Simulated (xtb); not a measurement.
Geometry relaxation, with input and output: C₂HCl₂OSi (part 1 of 4)

- system: C₂HCl₂OSi, multiplicity 2, SMILES [C]#C[Si](O)(Cl)Cl
- method: GFN2-xTB (xtb 6.7.1)

The geometry: force field.

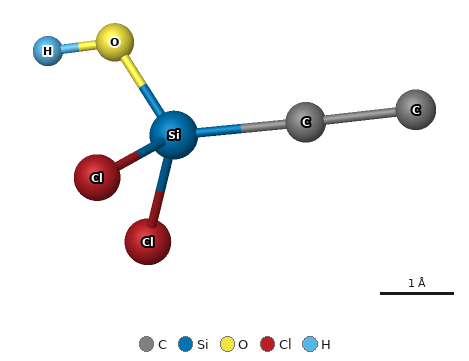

Figure 1. The structure as given in the input (ball-and-stick view, seen at a tilt).

Input file (coord)
```
$coord
     -0.046865207891     -1.966637977898      5.834151464557  c
     -0.008125822336     -0.899887580547      3.055498170907  c
      0.098454731093      0.289506042293     -0.275900014195  si
     -1.373452947378     -1.232290405868     -2.410156699348  o
      3.773405125653      0.260782205198     -1.655967003010  cl
     -1.007035051813      3.985810342061     -0.543485233442  cl
     -1.320540615888     -0.565784001713     -4.090312196752  h
$end
```

Run on 1 thread of Intel Xeon (Sapphire Rapids), 128 GiB of memory available, shared host.

Run as:
```bash
xtb coord --ohess --gfn2 -u 1 --json -P 1 | tee run.log
```

Output
```
* xtb version 6.7.1
   ID    Z sym.   atoms
    1    6 c      1, 2
    2   14 si     3
    3    8 o      4
    4   17 cl     5, 6
    5    1 h      7

           -------------------------------------------------
          |                Calculation Setup                |
           -------------------------------------------------

          program call               : xtb coord --ohess --gfn2 -u 1 --json -P 1
          coordinate file            : coord
          omp threads                :                     1

           -------------------------------------------------
          |                 G F N 2 - x T B                 |
           -------------------------------------------------

      * Hamiltonian:
        H0-scaling (s, p, d)           1.850000    2.230000    2.230000
        zeta-weighting                 0.500000
      * Dispersion:
        s8                             2.700000
        a1                             0.520000
        a2                             5.000000
        s9                             5.000000
      * Repulsion:
        kExp                           1.500000    1.000000
        rExp                           1.000000
      * Coulomb:
        alpha                          2.000000
        third order                    shell-resolved
        anisotropic                    true
        a3                             3.000000
        a5                             4.000000
        cn-shift                       1.200000
        cn-exp                         4.000000
        max-rad                        5.000000

          ...................................................
          :                      SETUP                      :
          :.................................................:
          :  # basis functions                  43          :
          :  # atomic orbitals                  40          :
          :  # shells                           16          :
          :  # electrons                        33          :
          :  max. iterations                   250          :
          :  Hamiltonian                  GFN2-xTB          :
          :  restarted?                      false          :
          :  GBSA solvation                  false          :
          :  PC potential                    false          :
          :  electronic temp.          300.0000000     K    :
          :  accuracy                    1.0000000          :
          :  -> integral cutoff          0.2500000E+02      :
          :  -> integral neglect         0.1000000E-07      :
          :  -> SCF convergence          0.1000000E-05 Eh   :
          :  -> wf. convergence          0.1000000E-03 e    :
          :  Broyden damping             0.4000000          :
          :  net charge                          0          :
          :  unpaired electrons                  1          :
          ...................................................

 iter      E             dE          RMSdq      gap      omega  full diag
   1    -19.5066245 -0.195066E+02  0.116E+01    3.13       0.0  T
   2    -19.5602395 -0.536149E-01  0.679E+00    2.90       1.0  T
   3    -19.3313987  0.228841E+00  0.483E+00    2.82       1.0  T
   4    -19.5476707 -0.216272E+00  0.390E+00    2.74       1.0  T
   5    -19.5517389 -0.406821E-02  0.259E+00    2.86       1.0  T
   6    -19.4140001  0.137739E+00  0.379E+00    2.83       1.0  T
   7    -19.5691712 -0.155171E+00  0.104E+00    2.92       1.0  T
   8    -19.5732437 -0.407251E-02  0.671E-01    2.88       1.0  T
   9    -19.5744552 -0.121148E-02  0.507E-01    2.90       1.0  T
  10    -19.5756920 -0.123681E-02  0.260E-01    2.90       1.0  T
  11    -19.5756650  0.270672E-04  0.234E-01    2.90       1.0  T
  12    -19.5758557 -0.190725E-03  0.134E-01    2.89       1.0  T
  13    -19.5758851 -0.294323E-04  0.624E-02    2.90       1.0  T
  14    -19.5758899 -0.479349E-05  0.301E-02    2.90       1.3  T
  15    -19.5758898  0.121583E-06  0.238E-02    2.90       1.6  T
  16    -19.5758908 -0.100886E-05  0.321E-02    2.90       1.2  T
  17    -19.5758934 -0.258772E-05  0.109E-02    2.90       3.5  T
  18    -19.5758934 -0.116487E-07  0.724E-03    2.90       5.2  T
  19    -19.5758935 -0.118577E-06  0.268E-03    2.90      14.1  T
  20    -19.5758935 -0.722724E-08  0.138E-03    2.90      27.3  T
  21    -19.5758935 -0.775383E-08  0.609E-04    2.90      62.1  T
  22    -19.5758935  0.565205E-08  0.954E-04    2.90      39.6  T

   *** convergence criteria satisfied after 22 iterations ***

         #    Occupation            Energy/Eh            Energy/eV
      -------------------------------------------------------------
         1        2.0000           -1.0813658             -29.4255
       ...           ...                  ...                  ...
        11        2.0000           -0.4740818             -12.9004
        12        2.0000           -0.4586598             -12.4808
        13        2.0000           -0.4546794             -12.3725
        14        2.0000           -0.4535208             -12.3409
        15        1.9987           -0.4478870             -12.1876
        16        1.6142           -0.4420389             -12.0285
        17        1.3872           -0.4411609             -12.0046 (HOMO)
        18                         -0.3346926              -9.1074 (LUMO)
        19                         -0.3341967              -9.0940
        20                         -0.1951359              -5.3099
        21                         -0.1713848              -4.6636
        22                         -0.1652884              -4.4977
       ...                                ...                  ...
        40                          0.8490003              23.1025
      -------------------------------------------------------------
                  HL-Gap            0.1064683 Eh            2.8971 eV
             Fermi-level           -0.4147620 Eh          -11.2862 eV

 SCC (total)                   0 d,  0 h,  0 min,  0.009 sec
 SCC setup                      ...        0 min,  0.000 sec (  0.769%)
 Dispersion                     ...        0 min,  0.000 sec (  0.494%)
 classical contributions        ...        0 min,  0.000 sec (  0.137%)
 integral evaluation            ...        0 min,  0.001 sec ( 12.515%)
 iterations                     ...        0 min,  0.006 sec ( 63.989%)
 molecular gradient             ...        0 min,  0.002 sec ( 20.802%)
 printout                       ...        0 min,  0.000 sec (  1.214%)

         :::::::::::::::::::::::::::::::::::::::::::::::::::::
         ::                     SUMMARY                     ::
         :::::::::::::::::::::::::::::::::::::::::::::::::::::
         :: total energy             -19.506570935580 Eh    ::
         :: gradient norm              0.247374067467 Eh/a0 ::
         :: HOMO-LUMO gap              2.897148621108 eV    ::
         ::.................................................::
         :: SCC energy               -19.575884413026 Eh    ::
         :: -> isotropic ES            0.029100028190 Eh    ::
         :: -> anisotropic ES         -0.003108651814 Eh    ::
         :: -> anisotropic XC          0.005373006196 Eh    ::
         :: -> dispersion             -0.006506617623 Eh    ::
         :: repulsion energy           0.069313477446 Eh    ::
         :: add. restraining           0.000000000000 Eh    ::
         :: total charge               0.000000000000 e     ::
         :::::::::::::::::::::::::::::::::::::::::::::::::::::

      -----------------------------------------------------------
     |                   =====================                   |
     |                        A N C O P T                        |
     |                   =====================                   |
     |               Approximate Normal Coordinate               |
     |                Rational Function Optimizer                |
      -----------------------------------------------------------
      -----------------------------------------------------------
     |                   =====================                   |
     |                        A N C O P T                        |
     |                   =====================                   |
     |               Approximate Normal Coordinate               |
     |                Rational Function Optimizer                |
      -----------------------------------------------------------

          ...................................................
          :                      SETUP                      :
          :.................................................:
          :   optimization level            normal          :
          :   max. optcycles                   200          :
          :   ANC micro-cycles                  20          :
          :   degrees of freedom                15          :
          :.................................................:
          :   RF solver                   davidson          :
          :   write xtbopt.log                true          :
          :   linear?                        false          :
          :   energy convergence         0.5000000E-05 Eh   :
          :   grad. convergence          0.1000000E-02 Eh/α :
          :   maxmium RF displ.          1.0000000          :
          :   Hlow (freq-cutoff)         0.1000000E-01      :
          :   Hmax (freq-cutoff)         5.0000000          :
          :   S6 in model hess.         20.0000000          :
          ...................................................

generating ANC from exact Hessian ...
Using Lindh-Hessian (1995)
 Shifting diagonal of input Hessian by    1.0266412508353933E-002
 Lowest  eigenvalues of input Hessian
    0.000000    0.010000    0.000000    0.000000    0.000000    0.000000
    0.000000    0.013778    0.015658    0.023677    0.026329    0.048128
    0.058591    0.067401    0.149604    0.255998    0.361748    0.492158
 Highest eigenvalues
    0.255998    0.361748    0.492158    0.993612    1.209283    1.898795

........................................................................
.............................. CYCLE    1 ..............................
........................................................................

 iter      E             dE          RMSdq      gap      omega  full diag
   1    -19.5758935 -0.195759E+02  0.229E-04    2.90       0.0  T
   2    -19.5758935  0.940741E-09  0.384E-04    2.90      98.3  T
   3    -19.5758935 -0.881393E-09  0.171E-04    2.90     221.3  T
     SCC iter.                  ...        0 min,  0.001 sec
     gradient                   ...        0 min,  0.002 sec
 * total energy  :   -19.5065709 Eh     change       -0.5686783E-08 Eh
   gradient norm :     0.2473838 Eh/α   predicted     0.0000000E+00 (-100.00%)
   displ. norm   :     0.4057271 α      lambda       -0.8276135E-01
   maximum displ.:     0.2320868 α      in ANC's #12, #9, #13, ...

........................................................................
.............................. CYCLE    2 ..............................
........................................................................

 iter      E             dE          RMSdq      gap      omega  full diag
   1    -19.5648082 -0.195648E+02  0.410E+00    4.12       0.0  T
   2    -19.3369463  0.227862E+00  0.760E+00    3.41       1.0  T
   3    -19.6514696 -0.314523E+00  0.280E+00    4.08       1.0  T
   4    -19.6009055  0.505641E-01  0.339E+00    4.04       1.0  T
   5    -19.6808339 -0.799284E-01  0.188E+00    4.11       1.0  T
   6    -19.6827506 -0.191676E-02  0.170E+00    4.11       1.0  T
   7    -19.6909895 -0.823885E-02  0.395E-01    4.05       1.0  T
   8    -19.6919032 -0.913747E-03  0.364E-01    4.08       1.0  T
   9    -19.6924311 -0.527909E-03  0.126E-01    4.05       1.0  T
  10    -19.6924346 -0.345911E-05  0.105E-01    4.05       1.0  T
  11    -19.6924391 -0.450100E-05  0.473E-02    4.04       1.0  T
  12    -19.6924421 -0.301119E-05  0.311E-02    4.04       1.2  T
  13    -19.6924445 -0.240843E-05  0.155E-02    4.04       2.4  T
  14    -19.6924450 -0.458372E-06  0.806E-03    4.04       4.7  T
  15    -19.6924455 -0.506576E-06  0.388E-03    4.04       9.7  T
  16    -19.6924455  0.184480E-08  0.227E-03    4.04      16.7  T
  17    -19.6924455 -0.269889E-07  0.469E-04    4.04      80.6  T
  18    -19.6924455 -0.233470E-09  0.364E-04    4.04     103.7  T
     SCC iter.                  ...        0 min,  0.005 sec
     gradient                   ...        0 min,  0.002 sec
 * total energy  :   -19.5901642 Eh     change       -0.8359322E-01 Eh
   gradient norm :     0.2552932 Eh/α   predicted    -0.4819254E-01 ( -42.35%)
   displ. norm   :     0.4086697 α      lambda       -0.8670709E-01
   maximum displ.:     0.2328767 α      in ANC's #12, #9, #13, ...

........................................................................
.............................. CYCLE    3 ..............................
........................................................................

 iter      E             dE          RMSdq      gap      omega  full diag
   1    -19.8533241 -0.198533E+02  0.237E+00    4.65       0.0  T
   2    -19.8497040  0.362011E-02  0.147E+00    4.36       1.0  T
   3    -19.8358869  0.138172E-01  0.200E+00    4.78       1.0  T
   4    -19.8563685 -0.204816E-01  0.219E-01    4.49       1.0  T
   5    -19.8563695 -0.101611E-05  0.171E-01    4.51       1.0  T
   6    -19.8564189 -0.494384E-04  0.407E-02    4.49       1.0  T
   7    -19.8564198 -0.929992E-06  0.243E-02    4.49       1.6  T
   8    -19.8564208 -0.100754E-05  0.179E-02    4.48       2.1  T
   9    -19.8564216 -0.764284E-06  0.615E-03    4.49       6.1  T
  10    -19.8564217 -0.671502E-07  0.382E-03    4.48       9.9  T
  11    -19.8564217 -0.395802E-07  0.136E-03    4.48      27.9  T
  12    -19.8564217 -0.525860E-08  0.533E-04    4.48      70.9  T
  13    -19.8564217 -0.610449E-09  0.232E-04    4.48     163.2  T
     SCC iter.                  ...        0 min,  0.003 sec
     gradient                   ...        0 min,  0.002 sec
 * total energy  :   -19.5968924 Eh     change       -0.6728290E-02 Eh
   gradient norm :     0.4039031 Eh/α   predicted    -0.5059408E-01 ( 651.96%)
   displ. norm   :     0.2305383 α      lambda       -0.7723597E-01
   maximum displ.:     0.1428596 α      in ANC's #12, #13, #5, ...

........................................................................
.............................. CYCLE    4 ..............................
........................................................................

 iter      E             dE          RMSdq      gap      omega  full diag
   1    -19.7650844 -0.197651E+02  0.103E+00    4.27       0.0  T
   2    -19.7596621  0.542229E-02  0.889E-01    4.39       1.0  T
   3    -19.7612714 -0.160935E-02  0.978E-01    4.23       1.0  T
   4    -19.7662966 -0.502520E-02  0.209E-01    4.31       1.0  T
   5    -19.7665681 -0.271460E-03  0.579E-02    4.33       1.0  T
   6    -19.7665666  0.144264E-05  0.422E-02    4.32       1.0  T
   7    -19.7665734 -0.673455E-05  0.126E-02    4.33       3.0  T
   8    -19.7665734 -0.571904E-07  0.933E-03    4.33       4.1  T
   9    -19.7665736 -0.210771E-06  0.268E-03    4.33      14.1  T
  10    -19.7665737 -0.972299E-08  0.143E-03    4.33      26.5  T
  11    -19.7665737 -0.330794E-08  0.508E-04    4.33      74.4  T
  12    -19.7665737 -0.297558E-09  0.196E-04    4.33     193.2  T
     SCC iter.                  ...        0 min,  0.003 sec
     gradient                   ...        0 min,  0.002 sec
 * total energy  :   -19.6204264 Eh     change       -0.2353399E-01 Eh
   gradient norm :     0.1004344 Eh/α   predicted    -0.4067046E-01 (  72.82%)
   displ. norm   :     0.3111888 α      lambda       -0.6941949E-02
   maximum displ.:     0.1766717 α      in ANC's #5, #2, #4, ...

........................................................................
.............................. CYCLE    5 ..............................
........................................................................
```

The xtb run behind this (7 atoms in its input) took 0.35 s on one thread of Intel Xeon Platinum 8488C (Sapphire Rapids). The machine was shared with other jobs, which can slow a run.
